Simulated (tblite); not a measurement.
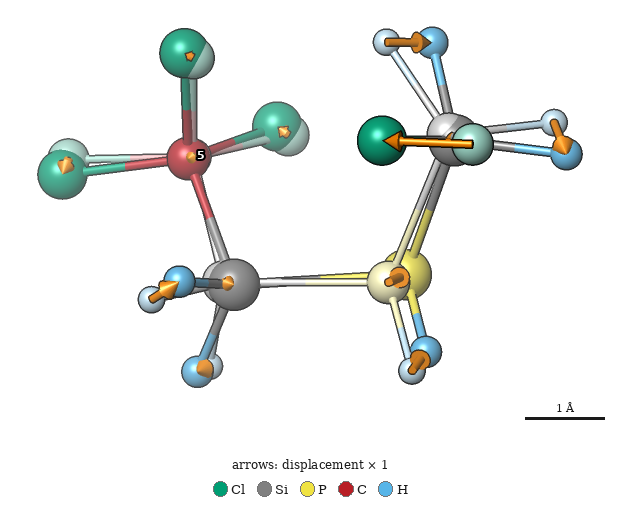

A relaxation of CH5Cl4PSi2. The starting structure is drawn faded, the final one solid; orange arrows show the displacements, at their true length. The two geometries are superimposed by the best rigid fit.

The picture is a ball-and-stick view, seen at a tilt.

The calculation used GFN2-xTB geometry optimisation, gas phase (tblite 0.8.0). 

Question: Describe the change and its energy.

Answer: The energy falls by 0.734 eV in 154 geometry steps. A Cl atom moves most after the best rigid fit: 1.20 Å. Largest moves by element: Cl 1.20 Å, H 0.90 Å, P 0.68 Å, Si 0.19 Å, C 0.12 Å. Among the contacts that change: Cl–P 3.544 → 3.224 Å, Cl–Si 2.105 → 2.012 Å, P–Si 2.164 → 2.256 Å, C–Si 1.865 → 1.944 Å. Among the angles between lasting bonds that change: Si–P–H 115.1° → 95.8°, Si–P–H 111.0° → 94.8°, Si–P–Si 115.6° → 105.6°.

The GFN2-xTB geometry optimisation behind this (13 atoms in its input) took 3.7 s on one thread of Arm Neoverse N1, with a peak memory of 0.18 GiB. The host was shared, so the time is rough.
